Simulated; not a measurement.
# HClF2: one candidate of a structure search, part 2 of 3

Where does this trial cell of HClF2 go when cell and atoms are let free?

DFT PBE+D3(BJ), scalar-relativistic, plane waves, PAW.

## Step 4: Coarse relaxation

File input.yaml:

```yaml
crystal:
  lattice:
    - [2.85569235, 0.0, 0.0]
    - [-1.42784618, 2.47310212, 0.0]
    - [0.0, 0.0, 7.76183845]
  atoms:
    - { symbol: H, position: [0.0, 0.0, 0.5] }
    - { symbol: Cl, position: [0.66666667, 0.33333333, 0.0] }
    - { symbol: F, position: [0.66666667, 0.33333333, 0.31] }
    - { symbol: F, position: [0.66666667, 0.33333333, 0.69] }
basis:
  ecutwfc: 420
kpoints:
  mp_grid: { grid: [6, 6, 2] }
hamiltonian:
  xc: pbe
  dispersion: d3bj
scf:
  occupations: { method: gaussian, width: 0.1 }
  lower_state_search: "off"
output:
  forces: true
  stress: true
  eigenvalues: true
relax:
  adjacent_minimum: "off"
  f_tol: 0.04
  max_steps: 70
  cell: { stress_tol: 0.4 }
```

The run is started by

```sh
$ dft run input.yaml --threads 1 --pin off --max-ram 2560MiB --backend cpu --events-out ev --progress --plain --runs-dir out
```

The log of the run:

```text
Warning: RAYON_NUM_THREADS=1 ignored (pool sized by the plan → 1); use --threads N
Engine: dft, aarch64-unknown-linux-gnu
Pseudopotentials: kind: paw
Pseudopotential: H, paw, valence charge 1, recommended cutoff 420 eV (normal), H.paw
Pseudopotential: Cl, paw, valence charge 7, recommended cutoff 420 eV (normal), Cl.paw
Pseudopotential: F, paw, valence charge 7, recommended cutoff 420 eV (normal), F.paw
Functional definition: PBE
  parameter kappa = 0.804
  parameter beta = 0.06672455060314922
  exchange = pbe_x(kappa = kappa, mu = beta*pi^2/3)
  correlation = pbe_c(beta = beta)
Crystal: 4 atoms, lattice volume = 54.817 Å³
Basis set: ecut = 420 eV, 1069 PW (Γ), exchange–correlation on 40×40×108 points (8 copies of the dense FFT grid, shifted against one another)
Bands: 15, of which v1, the nominal top of the filled ones, is band 11 counted from 1 (10 counted from 0)
Symmetry: 12 space group operations
Space group: P-6m2 (ITA 187), of the structure as read, at distance tolerance 3.8e-5 Å
k-points: 14 of 72 (time reversal used)
Non-local potential: H, projectors of the file, l = 0: 2, l = 1: 1
Non-local potential: Cl, projectors of the file, l = 0: 2, l = 1: 2, l = 2: 2
Non-local potential: F, projectors of the file, l = 0: 2, l = 1: 2, l = 2: 1
PAW form: soft (Blöchl's): semilocal exchange-correlation on the pseudo side does not see the compensation charge
PAW one-centre angular grid: H, 110 points (default); XC on 64 Gauss nodes
PAW one-centre angular grid: Cl, 110 points (default); XC on 64 Gauss nodes
PAW one-centre angular grid: F, 110 points (default); XC on 64 Gauss nodes
Initial density: superposition of atomic densities (neutral atoms: chi_scale 0, normalization atom), corrected by the library's trained network
Initial wavefunctions: pseudopotential atomic-orbital guess
Functional: x = pbe(κ = 0.804, μ = 0.2195149727645171), c = pbe(β = 0.06672455060314922)
SCF iter   1: F=—  HF=-2704.926653 eV  |F-HF|=—  |Δ(HF+E_count)|=         —  Δρ=1.89e-2  dr2=2.38e-1  ethr=1.77e-3  ⟨swp⟩=7.3  Hψ=1200  notcnv=0
preconditioner: auto → LDOS  [metal: Δε(μ)=0.097 eV  Ē_g=12.642 eV  σ=0.100 eV  W_gap=0.43  n_scr=4 (ndim 8)  ℏωp=23.5 eV  f_vac=0.021  D(μ)=2.88/eV (n_scr^D=36)  β→1.0]
SCF iter   2: F=—  HF=-2704.916972 eV  |F-HF|=—  |Δ(HF+E_count)|=   9.68e-3  Δρ=1.20e-2  dr2=4.87e-2  ethr=1.08e-3  ⟨swp⟩=2.0  Hψ=374  notcnv=0  defer=2
SCF iter   3: F=—  HF=-2704.908428 eV  |F-HF|=—  |Δ(HF+E_count)|=   8.54e-3  Δρ=3.46e-3  dr2=1.72e-2  ethr=2.21e-4  ⟨swp⟩=1.5  Hψ=238  notcnv=0  defer=2
SCF iter   4: F=—  HF=-2704.908301 eV  |F-HF|=—  |Δ(HF+E_count)|=   1.27e-4  Δρ=3.34e-3  dr2=1.01e-2  ethr=7.81e-5  ⟨swp⟩=1.0  Hψ=208  notcnv=0  defer=2
SCF iter   5: F=—  HF=-2704.907610 eV  |F-HF|=—  |Δ(HF+E_count)|=   6.92e-4  Δρ=6.38e-4  dr2=3.38e-4  ethr=4.60e-5  ⟨swp⟩=1.0  Hψ=208  notcnv=0  defer=2
SCF iter   6: F=—  HF=-2704.907607 eV  |F-HF|=—  |Δ(HF+E_count)|=   2.33e-6  Δρ=1.22e-4  dr2=1.37e-5  ethr=1.53e-6  ⟨swp⟩=1.0  Hψ=208  notcnv=0  defer=2
SCF iter   7: F=—  HF=-2704.907546 eV  |F-HF|=—  |Δ(HF+E_count)|=   6.14e-5  Δρ=1.83e-5  dr2=2.27e-7  ethr=6.22e-8  ⟨swp⟩=1.0  Hψ=208  notcnv=0  defer=2
SCF iter   8: F=-2704.907546 eV  HF=-2704.907546 eV  |F-HF|=6.82e-10  |Δ(HF+E_count)|=   9.06e-8  Δρ=3.12e-6  dr2=4.06e-9  ethr=4.55e-10  ⟨swp⟩=5.4  Hψ=895  notcnv=0
SCF 1 converged in 8 iterations: F = -2704.907546 eV  dr2 = 4.06e-9
relax step   1: F+E_penalty+E_count = -2704.90754593 eV  Δ(F+E_penalty+E_count) = +0.000e0 eV  max|allowed force component| = 6.047e-1 eV/Å  Δτ_max = 0.0000 Å  P = -10.971 GPa  Ω = 54.817 Å³  (8 SCF iters, dr2 threshold 1.00e-7 eV, accepted)
Crystal: 4 atoms, lattice volume = 51.912 Å³
Basis set: ecut = 420 eV, 997 PW (Γ), exchange–correlation on 40×40×108 points (8 copies of the dense FFT grid, shifted against one another)
Initial density: handed on by an earlier stage of this run
Initial wavefunctions: those handed on with the density
iter 1 solved again at ethr=5.31e-4 eV; its pass at ethr=3.10e-3 eV (dr2=1.17e-1 eV) is discarded
SCF iter   1: F=—  HF=-2705.486337 eV  |F-HF|=—  |Δ(HF+E_count)|=         —  Δρ=2.34e-2  dr2=1.16e-1  ethr=5.31e-4  ⟨swp⟩=1.0  Hψ=1391  notcnv=0
preconditioner: auto → LDOS  [metal: Δε(μ)=0.103 eV  Ē_g=12.988 eV  σ=0.100 eV  W_gap=0.50  n_scr=4 (ndim 8)  ℏωp=24.2 eV  f_vac=0.011  D(μ)=2.31/eV (n_scr^D=24)  β→1.0]
SCF iter   2: F=—  HF=-2705.486144 eV  |F-HF|=—  |Δ(HF+E_count)|=   1.92e-4  Δρ=1.28e-2  dr2=4.56e-2  ethr=5.26e-4  ⟨swp⟩=3.0  Hψ=419  notcnv=0
SCF iter   3: F=—  HF=-2705.475977 eV  |F-HF|=—  |Δ(HF+E_count)|=   1.02e-2  Δρ=3.09e-3  dr2=1.07e-2  ethr=2.07e-4  ⟨swp⟩=2.6  Hψ=357  notcnv=0
SCF iter   4: F=—  HF=-2705.475482 eV  |F-HF|=—  |Δ(HF+E_count)|=   4.95e-4  Δρ=1.47e-3  dr2=2.11e-3  ethr=4.88e-5  ⟨swp⟩=1.0  Hψ=257  notcnv=0
SCF iter   5: F=—  HF=-2705.475358 eV  |F-HF|=—  |Δ(HF+E_count)|=   1.24e-4  Δρ=2.22e-4  dr2=5.47e-5  ethr=9.58e-6  ⟨swp⟩=1.0  Hψ=248  notcnv=0
SCF iter   6: F=—  HF=-2705.475321 eV  |F-HF|=—  |Δ(HF+E_count)|=   3.75e-5  Δρ=7.31e-5  dr2=4.03e-6  ethr=2.49e-7  ⟨swp⟩=1.6  Hψ=283  notcnv=0
SCF iter   7: F=-2705.475321 eV  HF=-2705.475321 eV  |F-HF|=6.84e-8  |Δ(HF+E_count)|=   1.44e-8  Δρ=1.48e-5  dr2=6.99e-8  ethr=1.82e-9  ⟨swp⟩=3.4  Hψ=800  notcnv=0
SCF 2 converged in 7 iterations: F = -2705.475321 eV  dr2 = 6.99e-8
relax step   2: F+E_penalty+E_count = -2705.47532064 eV  Δ(F+E_penalty+E_count) = -5.678e-1 eV  max|allowed force component| = 5.805e-1 eV/Å  Δτ_max = 0.0596 Å  P = -10.593 GPa  Ω = 51.912 Å³  energy of the carried Pulay correction = +8.763e-3 eV  (7 SCF iters, dr2 threshold 4.00e-7 eV, accepted)
Crystal: 4 atoms, lattice volume = 49.012 Å³
Basis set: ecut = 420 eV, 959 PW (Γ), exchange–correlation on 40×40×108 points (8 copies of the dense FFT grid, shifted against one another)
iter 1 solved again at ethr=3.37e-4 eV; its pass at ethr=3.10e-3 eV (dr2=7.42e-2 eV) is discarded
SCF iter   1: F=—  HF=-2705.990035 eV  |F-HF|=—  |Δ(HF+E_count)|=         —  Δρ=1.70e-2  dr2=7.27e-2  ethr=3.37e-4  ⟨swp⟩=1.0  Hψ=1399  notcnv=0
preconditioner: auto → none  [insulator: Δε(μ)=0.253 eV  Ē_g=13.370 eV  σ=0.100 eV  W_gap=0.71  n_scr=4 (ndim 8)  ℏωp=24.9 eV  f_vac=0.007  D(μ)=1.65/eV (n_scr^D=4)  ε∞_Penn≈4.5]
SCF iter   2: F=—  HF=-2705.975355 eV  |F-HF|=—  |Δ(HF+E_count)|=   1.47e-2  Δρ=6.93e-3  dr2=1.08e-2  ethr=3.31e-4  ⟨swp⟩=2.1  Hψ=237  notcnv=0
SCF iter   3: F=—  HF=-2705.974880 eV  |F-HF|=—  |Δ(HF+E_count)|=   4.75e-4  Δρ=1.59e-3  dr2=3.38e-4  ethr=4.93e-5  ⟨swp⟩=1.6  Hψ=288  notcnv=0
SCF iter   4: F=—  HF=-2705.974873 eV  |F-HF|=—  |Δ(HF+E_count)|=   7.38e-6  Δρ=5.19e-4  dr2=4.00e-5  ethr=1.53e-6  ⟨swp⟩=2.2  Hψ=402  notcnv=0
SCF iter   5: F=—  HF=-2705.974883 eV  |F-HF|=—  |Δ(HF+E_count)|=   1.00e-5  Δρ=2.15e-4  dr2=1.13e-5  ethr=1.82e-7  ⟨swp⟩=1.0  Hψ=210  notcnv=0
SCF iter   6: F=—  HF=-2705.974884 eV  |F-HF|=—  |Δ(HF+E_count)|=   1.39e-6  Δρ=4.70e-5  dr2=4.34e-7  ethr=5.13e-8  ⟨swp⟩=1.0  Hψ=210  notcnv=0
SCF iter   7: F=-2705.974884 eV  HF=-2705.974884 eV  |F-HF|=5.41e-11  |Δ(HF+E_count)|=   1.13e-7  Δρ=7.00e-6  dr2=9.62e-9  ethr=1.82e-9  ⟨swp⟩=5.0  Hψ=907  notcnv=0
SCF 3 converged in 7 iterations: F = -2705.974884 eV  dr2 = 9.62e-9
relax step   3: F+E_penalty+E_count = -2705.97488411 eV  Δ(F+E_penalty+E_count) = -4.996e-1 eV  max|allowed force component| = 3.834e-1 eV/Å  Δτ_max = 0.0393 Å  P = -9.216 GPa  Ω = 49.012 Å³  energy of the carried Pulay correction = +1.800e-2 eV  (7 SCF iters, dr2 threshold 4.00e-7 eV, accepted)
[... from here on, the SCF cycles and remarks between the steps are left out ...]
relax step   4: F+E_penalty+E_count = -2706.35292625 eV  Δ(F+E_penalty+E_count) = -3.780e-1 eV  max|allowed force component| = 9.800e-2 eV/Å  Δτ_max = 0.0160 Å  P = -6.256 GPa  Ω = 46.231 Å³  energy of the carried Pulay correction = +2.736e-2 eV  (6 SCF iters, dr2 threshold 4.00e-7 eV, accepted)
relax step   5: F+E_penalty+E_count = -2706.56739568 eV  Δ(F+E_penalty+E_count) = -2.145e-1 eV  max|allowed force component| = 1.631e-1 eV/Å  Δτ_max = 0.0159 Å  P = -0.976 GPa  Ω = 43.604 Å³  energy of the carried Pulay correction = +3.668e-2 eV  (6 SCF iters, dr2 threshold 4.00e-7 eV, accepted)
relax step   6: F+E_penalty+E_count = -2706.64868887 eV  Δ(F+E_penalty+E_count) = -8.129e-2 eV  max|allowed force component| = 6.376e-2 eV/Å  Δτ_max = 0.0618 Å  P = +3.838 GPa  Ω = 43.350 Å³  energy of the carried Pulay correction = +3.761e-2 eV  (7 SCF iters, dr2 threshold 4.00e-7 eV, accepted)
relax step   7: F+E_penalty+E_count = -2706.63378929 eV  Δ(F+E_penalty+E_count) = +1.490e-2 eV  max|allowed force component| = 3.798e-2 eV/Å  Δτ_max = 0.0023 Å  P = +1.219 GPa  Ω = 46.350 Å³  energy of the carried Pulay correction = +2.694e-2 eV  (6 SCF iters, dr2 threshold 4.00e-7 eV, rejected (line search))
relax step   8: F+E_penalty+E_count = -2706.65965231 eV  Δ(F+E_penalty+E_count) = -1.096e-2 eV  max|allowed force component| = 3.472e-1 eV/Å  Δτ_max = 0.0183 Å  P = -0.646 GPa  Ω = 45.693 Å³  energy of the carried Pulay correction = +2.923e-2 eV  (7 SCF iters, accepted)
relax step   9: F+E_penalty+E_count = -2706.66572428 eV  Δ(F+E_penalty+E_count) = -6.072e-3 eV  max|allowed force component| = 8.165e-2 eV/Å  Δτ_max = 0.0334 Å  P = +0.052 GPa  Ω = 46.243 Å³  energy of the carried Pulay correction = +2.731e-2 eV  (6 SCF iters, dr2 threshold 4.00e-7 eV, accepted)
relax step  10: F+E_penalty+E_count = -2706.66817153 eV  Δ(F+E_penalty+E_count) = -2.447e-3 eV  max|allowed force component| = 3.039e-2 eV/Å  Δτ_max = 0.0029 Å  P = -0.043 GPa  Ω = 45.986 Å³  energy of the carried Pulay correction = +2.820e-2 eV  (5 SCF iters, dr2 threshold 4.00e-7 eV, accepted)
relax step  11: F+E_penalty+E_count = -2706.67218271 eV  Δ(F+E_penalty+E_count) = -4.011e-3 eV  max|allowed force component| = 2.830e-2 eV/Å  Δτ_max = 0.0000 Å  P = +0.065 GPa  Ω = 45.986 Å³  stress off target by 6.34e-1 GPa  SCF on the basis re-selected at this cell (its energy is not comparable with the rows above)  (6 SCF iters)
relax step  12: F+E_penalty+E_count = -2706.67218263 eV  Δ(F+E_penalty+E_count) = +7.481e-8 eV  max|allowed force component| = 1.287e-3 eV/Å  Δτ_max = 0.0030 Å  P = +0.047 GPa  Ω = 46.130 Å³  energy of the carried Pulay correction = -6.326e-4 eV  (5 SCF iters, dr2 threshold 4.00e-7 eV, accepted)
iter 1 solved again at ethr=1.64e-7 eV; its pass at ethr=3.10e-3 eV (dr2=3.60e-5 eV) is discarded
SCF iter   1: F=—  HF=-2706.672498 eV  |F-HF|=—  |Δ(HF+E_count)|=         —  Δρ=4.04e-5  dr2=1.13e-7  ethr=1.64e-7  ⟨swp⟩=2.9  Hψ=1691  notcnv=0
preconditioner: auto → LDOS  [insulator: Δε(μ)=0.115 eV  Ē_g=14.679 eV  σ=0.100 eV  W_gap=0.51  n_scr=4 (ndim 8)  ℏωp=25.6 eV  f_vac=0.021  D(μ)=1.63/eV (n_scr^D=10)  ε∞_Penn≈4.1  β→1.0]
SCF iter   2: F=—  HF=-2706.672673 eV  |F-HF|=—  |Δ(HF+E_count)|=   1.75e-4  Δρ=1.38e-5  dr2=5.50e-8  ethr=5.15e-10  ⟨swp⟩=2.0  Hψ=364  notcnv=0
SCF iter   3: F=—  HF=-2706.672673 eV  |F-HF|=—  |Δ(HF+E_count)|=   1.23e-8  Δρ=3.93e-6  dr2=4.41e-9  ethr=2.50e-10  ⟨swp⟩=2.3  Hψ=320  notcnv=0
SCF iter   4: F=-2706.672673 eV  HF=-2706.672673 eV  |F-HF|=1.00e-9  |Δ(HF+E_count)|=   1.76e-9  Δρ=2.06e-6  dr2=1.26e-9  ethr=1.16e-11  ⟨swp⟩=4.6  Hψ=803  notcnv=0
SCF 13 converged in 4 iterations: F = -2706.672673 eV  dr2 = 1.26e-9
relax step  13: F+E_penalty+E_count = -2706.67267331 eV  Δ(F+E_penalty+E_count) = -4.907e-4 eV  max|allowed force component| = 1.378e-3 eV/Å  Δτ_max = 0.0000 Å  P = +0.078 GPa  Ω = 46.130 Å³  stress off target by 1.03e-1 GPa  SCF on the basis re-selected at this cell (its energy is not comparable with the rows above)  (4 SCF iters)
basis re-selected at this cell: Δ(F+E_penalty+E_count) = -4.907e-4 eV, ΔP = +0.031 GPa vs the last step (what re-selecting the basis moved, of the pressure what is left beyond the Pulay correction that the steps carried, after the strain that the cell walked since its last selection, with what the two solves' SCF thresholds leave and, on support functions, any second-order correction that the steps lacked; it is no measure of the basis error at this ecutwfc). This SCF's stress stands 1.03e-1 GPa from its target on what of the cell is left free (relax.cell.stress_tol is 4.00e-1 GPa) and its largest allowed force component is 1.38e-3 eV/Å (relax.f_tol is 4.00e-2 eV/Å): within both
SCF converged after 4 iterations
Free energy (F): -2706.672673 eV
Harris-Foulkes:  -2706.672673 eV  (|F-HF|=1.00e-9)
Internal energy: -2706.664529 eV  (E = F + TS)
E sigma→0 (E₀):  -2706.668601 eV
Entropy (-TS):   -0.008144 eV (-2.036 meV/atom)
Fermi energy:    3.152430 eV
--- Per-component energies (eV) ---
  E_band       = -122.042887
  E_kinetic    = 576.753570
  E_local      = -1428.690979  (includes V_loc(G=0)·N_el)
  E_nonlocal   = 176.375389
  E_hartree    = 506.180420
  E_xc         = -271.576343
  E_vxc        = -332.846142  (∫ρ·V_xc dr)
  E_paw        = -1057.773260  (= ΣΔE_a)
  E_vpaw       = -126.000607  (= ΣTr[D̂ρ^β])
  E_aug_tail   = 0.003753  (compensation charges beyond the density's cutoff)
  E_ewald      = -1207.554373
  E_disp       = -0.382708  (pairwise vdW)
  E_smearing   = -0.008144  (= −TS)
  E_closure    = 0.000000  (closes the sum)
  Σ components = -2706.672673   (vs F -2706.672673, Δ=0.00e0)
--- Forces (eV/Å), atoms counted from 1 ---
  atom   1  H      0.00000000    -0.00000000     0.00000000
  atom   2  Cl    -0.00000000     0.00000000    -0.00000000
  atom   3  F      0.00000000    -0.00000000    -0.00137831
  atom   4  F      0.00000000    -0.00000000     0.00137831
  max |Σ_I F_I| component: 1.79e-17 eV/Å
--- Stress (GPa, compression-positive) ---
        0.103363      -0.000000      -0.000000
       -0.000000       0.103363      -0.000000
       -0.000000      -0.000000       0.026356
  P = ⅓ Tr σ = 0.0777 GPa (0.777 kbar)
--- Band table (eV; the first three rows and the last of 14) ---
  k-point 0: bands = ["-20.7886", "-20.0906", "-12.8511", "-3.8599", "-2.8231", "-0.7936", "-0.7936", "-0.2477", "-0.2477", "3.2501", "3.3555", "3.3555", "5.2184", "12.3518", "13.3614"]
  k-point 1: bands = ["-20.6006", "-20.3234", "-12.6321", "-5.4807", "-0.5835", "-0.5835", "-0.4948", "-0.4948", "-0.0858", "1.6102", "3.4078", "3.4078", "5.5616", "11.4940", "15.5600"]
  k-point 2: bands = ["-20.7053", "-20.0320", "-12.5833", "-3.7559", "-2.8475", "-1.2777", "-0.9042", "-0.6312", "-0.3168", "1.9197", "3.0743", "3.7636", "5.3901", "13.3996", "13.6586"]
  k-point 13: bands = ["-20.2548", "-19.9971", "-11.2101", "-4.6404", "-2.6096", "-2.2432", "-2.1913", "-1.7702", "0.2631", "0.6216", "0.6513", "4.4242", "5.1091", "14.1412", "14.1636"]
--- Relaxed structure (11 steps of the walk, 10 accepted, 2 SCFs on fresh bases) ---
  F+E_penalty+E_count = -2706.67267331 eV   max|allowed force component| = 1.378e-3 eV/Å   (the final SCF, on the basis selected at the relaxed cell)
  cell:  # Å, volume = 46.1305 Å³
    - [2.975601721475746, 3.0079647241399057e-9, -1.3392272606449414e-33]
    - [-1.4878008633428468, 2.576946680838721, -1.453843559839705e-34]
    - [-3.6400509454787614e-33, -2.5578736373634542e-33, 6.015996763442915]
  atoms:
    - { symbol: H, position: [2.0816681711721697e-17, -5.551115123125783e-17, 0.5] }
    - { symbol: Cl, position: [0.6666666666666667, 0.33333333333333337, 1.1174694546604528e-19] }
    - { symbol: F, position: [0.6666666666666667, 0.33333333333333337, 0.3136212194933336] }
    - { symbol: F, position: [0.6666666666666667, 0.33333333333333337, 0.6863787805066662] }
```

Run time: 16 s. Hardware: 1 thread of Arm Neoverse V2, shared host; peak memory 0.29 GiB.

Step by step:

```csv
step,E - E(step 1) (eV/cell),largest force component (eV/Å),pressure (GPa),volume (Å³)
1,0.0000,0.6047,-10.97,54.82
2,-0.5678,0.5805,-10.59,51.91
3,-1.0673,0.3834,-9.22,49.01
4,-1.4454,0.0980,-6.26,46.23
5,-1.6599,0.1631,-0.98,43.60
6,-1.7411,0.0638,3.84,43.35
7,-1.7262,0.0380,1.22,46.35
8,-1.7521,0.3472,-0.65,45.69
9,-1.7582,0.0816,0.05,46.24
10,-1.7606,0.0304,-0.04,45.99
11,-1.7646,0.0283,0.06,45.99
12,-1.7646,0.0013,0.05,46.13
13,-1.7651,0.0014,0.08,46.13
```

Step 1 is the start. Steps 11, 13 each repeat the geometry before them on a plane-wave basis chosen anew, so the energy can jump there without any move. Step 7 was tried and not accepted.

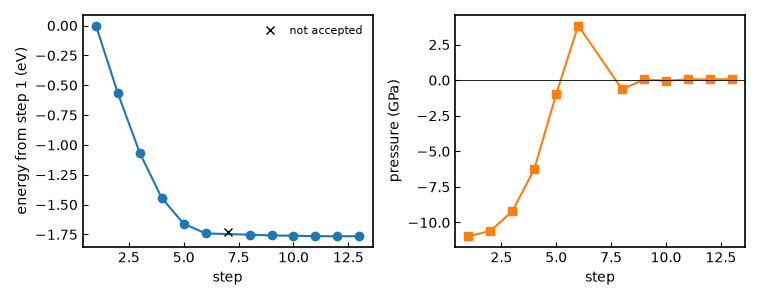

Energy and pressure along the relaxation.

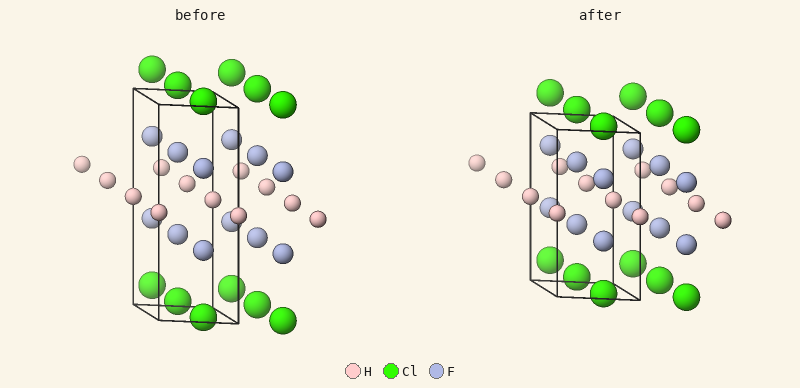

The structure before (left) and after (right) the relaxation, drawn at the same scale.

|  | before | after | change |
| --- | --- | --- | --- |
| a (Å) | 2.856 | 2.976 | +4.2 % |
| b (Å) | 2.856 | 2.976 | +4.2 % |
| c (Å) | 7.762 | 6.016 | -22.5 % |
| volume (Å³/atom) | 13.70 | 11.53 | -15.8 % |
| shortest distance (Å) | 2.212 | 1.887 | -14.7 % |
| space group (0.01 Å) | P-6m2 | P-6m2 | same |

The run keeps the 12 symmetry operations of the start, so it could not have lowered the symmetry.

## Step 5: Another rough relaxation

The end of the coarse run is made exact in the group found at a tolerance of 0.06 Å and reduced to its primitive cell.

File input.yaml:

```yaml
crystal:
  lattice:
    - [2.9756017215, 0.0, 0.0]
    - [-1.4878008607, 2.5769466823, 0.0]
    - [0.0, 0.0, 6.0159967634]
  atoms:
    - { symbol: H, position: [0.0, 0.0, 0.5] }
    - { symbol: Cl, position: [0.6666666667, 0.3333333333, 0.0] }
    - { symbol: F, position: [0.6666666667, 0.3333333333, 0.3136212195] }
    - { symbol: F, position: [0.6666666667, 0.3333333333, 0.6863787805] }
basis:
  ecutwfc: 420
kpoints:
  mp_grid: { grid: [6, 6, 4] }
hamiltonian:
  xc: pbe
  dispersion: d3bj
scf:
  occupations: { method: gaussian, width: 0.1 }
  lower_state_search: "off"
output:
  forces: true
  stress: true
  eigenvalues: true
relax:
  adjacent_minimum: "off"
  f_tol: 0.04
  max_steps: 70
  cell: { stress_tol: 0.4 }
```

The run is started by

```sh
$ dft run input.yaml --threads 1 --pin off --max-ram 2560MiB --backend cpu --events-out ev --progress --plain --runs-dir out
```

The log of the run (excerpt; [...] marks lines left out):

```text
Warning: RAYON_NUM_THREADS=1 ignored (pool sized by the plan → 1); use --threads N
[...]
Pseudopotentials: kind: paw
Pseudopotential: H, paw, valence charge 1, recommended cutoff 420 eV (normal), H.paw
Pseudopotential: Cl, paw, valence charge 7, recommended cutoff 420 eV (normal), Cl.paw
Pseudopotential: F, paw, valence charge 7, recommended cutoff 420 eV (normal), F.paw
Functional definition: PBE
[...]
Crystal: 4 atoms, lattice volume = 46.130 Å³
[...]
  cell:  # Å, volume = 46.3132 Å³
    - [2.988069820332998, -2.898856027343461e-11, 0.0]
    - [-1.4940349101413943, 2.5877443727044738, 0.0]
    - [0.0, 0.0, 5.989533519431383]
  atoms:
    - { symbol: H, position: [-3.469446951953614e-17, -1.2256850832231828e-32, 0.4999999999999999] }
    - { symbol: Cl, position: [0.6666666666666665, 0.33333333333333326, -1.0813192378176314e-19] }
    - { symbol: F, position: [0.6666666666666665, 0.33333333333333326, 0.3149393232433414] }
    - { symbol: F, position: [0.6666666666666665, 0.33333333333333326, 0.6850606767566585] }
```

It took 5.5 s on 1 thread of Arm Neoverse V2, shared host; peak memory 0.29 GiB.

Step by step:

```csv
step,E - E(step 1) (eV/cell),largest force component (eV/Å),pressure (GPa),volume (Å³)
1,0.0000,0.0985,-0.02,46.13
2,-0.0002,0.0467,-0.23,46.55
3,-0.0016,0.0007,-0.04,46.31
4,-0.0024,0.0004,0.01,46.31
```

Step 1 is the start. Step 4 repeats the geometry before it on a plane-wave basis chosen anew for that cell, so its energy need not be comparable with the rows above.

|  | before | after | change |
| --- | --- | --- | --- |
| a (Å) | 2.976 | 2.988 | +0.4 % |
| b (Å) | 2.976 | 2.988 | +0.4 % |
| c (Å) | 6.016 | 5.990 | -0.4 % |
| volume (Å³/atom) | 11.53 | 11.58 | +0.4 % |
| shortest distance (Å) | 1.887 | 1.886 | 0.0 % |
| space group (0.01 Å) | P-6m2 | P-6m2 | same |

The run keeps the 12 symmetry operations of the start, so it could not have lowered the symmetry.

(Part 2 of 3 ends here.)
